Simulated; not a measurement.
Consider LaFeAsH.

```
CELL_PARAMETERS angstrom
4.03832 0.00000 0.00000
0.00000 4.03832 0.00000
0.00000 0.00000 8.79346
ATOMIC_POSITIONS crystal
La 0.50000 0.00000 0.16496
La 0.00000 0.50000 0.83504
Fe 0.00000 0.00000 0.50000
Fe 0.50000 0.50000 0.50000
As 0.50000 0.00000 0.69704
As 0.00000 0.50000 0.30296
H 0.00000 0.00000 0.00000
H 0.50000 0.50000 0.00000
```

Space group P4/nmm; a generated structure, not necessarily the stable one; Hubbard U of 5.3 eV on Fe d only; spin-polarised.

The calculation used an electronic-structure code, DFT PBE+U, scalar-relativistic, plane waves, PAW.

Predict the valence pseudo-density, electron localisation function and spin density between the atoms.

Answer. La–H (2.49 Å): ρ is about 0.33 e/Å³ halfway; the ELF climbs to about 1 towards the hydrogen.
Fe–As (2.66 Å): ρ is about 0.3 e/Å³ halfway; the ELF is about 0.45 at the midpoint.
The largest spin moments sit on Fe: +3.3 μB (×2) in one cell of 8 atoms, with smaller moments on La (up to −0.06 μB): parallel main moments (a ferromagnetic arrangement) in this solution. The cell of the calculation (8 atoms) carries 6.1 μB of net spin moment.

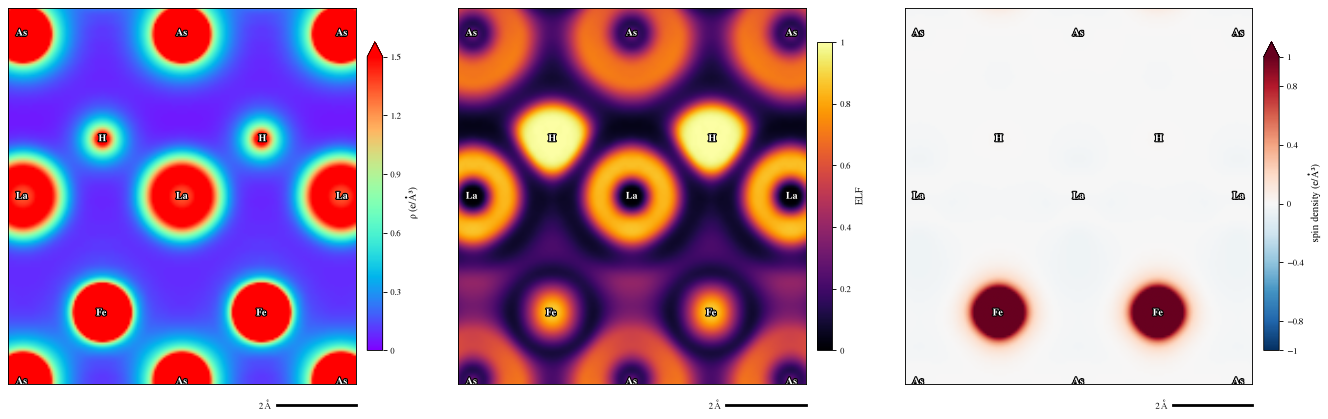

Computed valence pseudo-density, electron localisation function and spin density on the (100) plane of the conventional cell, in this order. 

Core electrons are frozen (PAW), and the valence fields are smoothed inside the atomic spheres.

Timing: the PBE+U cell relaxation behind this (8 atoms in its input) needed 7.7 min (wall time) on 4 threads of Intel Xeon at 2.5 GHz (Skylake/Cascade Lake), with a peak memory of 1.4 GiB. The command was `dft run input.yaml --threads 4 --pin off --max-ram 10240MiB --backend cpu --events-out ev --progress --plain --runs-dir out`. The host was shared, and the program was a development build.
